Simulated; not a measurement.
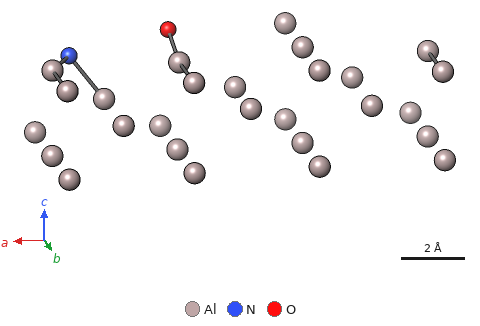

Starting frame of a dynamics run of NO on Al(110) (20 atoms in the cell). The picture is a ball-and-stick view of the simulation cell, with the vacuum cut short, seen from a free direction. Bonds to atoms that aren't drawn are left out.

All numbers below come from an electronic-structure code, DFT PBE, scalar-relativistic, plane waves, PAW.

Input
```yaml
crystal:
  lattice:
    - [12.15, 0.0, 0.0]
    - [0.0, 5.727565, 0.0]
    - [0.0, 0.0, 15.863782]
  atoms:
    - { symbol: Al, position: [0.0, 0.0, 0.0630367] }
    - { symbol: Al, position: [0.3333333, 0.0, 0.0630367] }
    - { symbol: Al, position: [0.6666667, 0.0, 0.0630367] }
    - { symbol: Al, position: [0.0, 0.5, 0.0630367] }
    - { symbol: Al, position: [0.3333333, 0.5, 0.0630367] }
    - { symbol: Al, position: [0.6666667, 0.5, 0.0630367] }
    - { symbol: Al, position: [0.17829999, 0.24987192, 0.1683018] }
    - { symbol: Al, position: [0.49010096, 0.2499075, 0.16085218] }
    - { symbol: Al, position: [0.83907172, 0.24997994, 0.15049465] }
    - { symbol: Al, position: [0.17144243, 0.75005116, 0.158332] }
    - { symbol: Al, position: [0.4936029, 0.74983926, 0.16502844] }
    - { symbol: Al, position: [0.83279475, 0.74997885, 0.14348733] }
    - { symbol: Al, position: [0.00230001, -0.03188807, 0.24385312] }
    - { symbol: Al, position: [0.33338211, -0.00368976, 0.26234811] }
    - { symbol: Al, position: [0.66488985, -0.03372088, 0.2472232] }
    - { symbol: Al, position: [0.00228744, 0.53197437, 0.24389812] }
    - { symbol: Al, position: [0.33335566, 0.50355544, 0.26236843] }
    - { symbol: Al, position: [0.6650507, 0.53381696, 0.24734374] }
    - { symbol: "N", position: [0.93249438, 0.25004854, 0.24407797] }
    - { symbol: O, position: [0.66864857, 0.24995059, 0.28787731] }
basis:
  ecutwfc: 420.0
kpoints:
  mp_grid: { grid: [1, 2, 1] }
hamiltonian:
  xc: pbe
scf:
  occupations: { method: fermi_dirac, width: 0.15 }
  lower_state_search: "off"
md:
  timestep: 1
  n_steps: 90
  ensemble: nvt_langevin
  temperature: 900.0
  initial_velocities: maxwell_boltzmann
  seed: 492489
  friction: 0.05
  constraints: [{ sites: [0, 1, 2, 3, 4, 5] }]
```

Command:
```bash
dft run input.yaml --threads 1 --pin off --max-ram 3072MiB --backend cpu --events-out ev --progress --plain --runs-dir out
```

### Predict how the run goes.

The mean temperature in the second half is 735 K (standard deviation 151 K). The potential energy in the second half lies on average 62.5 meV per atom above the first frame. In the second half of the run the atoms are, in the root-mean-square, this far from where they began (common drift taken out): Al 0.31 Å, N 0.30 Å, O 0.15 Å. The run lasts only 90 fs, too short to tell vibration from diffusion.

Along the run (each row but the first and the last is the mean over the interval that it begins):

```csv
time (fs),potential energy (meV/atom),T (K)
0.0,0.0,900
15.0,32.3,723
30.0,43.7,996
45.0,56.3,707
60.0,65.3,651
75.0,66.2,826
90.0,56.5,1055
```

The paths of the atoms, magnified 2 times:

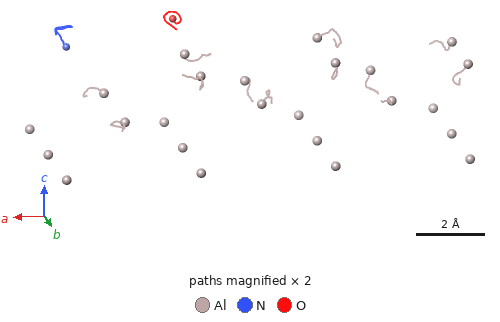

Limits of the set-up: the cell has an odd number of electrons but was run without spin polarisation; the k-point mesh may be coarse for a cell with partly filled bands; the periodic images lie only 5.7 Å apart, so the values are limited by the cell's size.

Cost: 9.8 min on 1 thread of AMD EPYC 7R13 Processor (Zen 3), with other jobs on the host, peak memory 1.1 GiB.
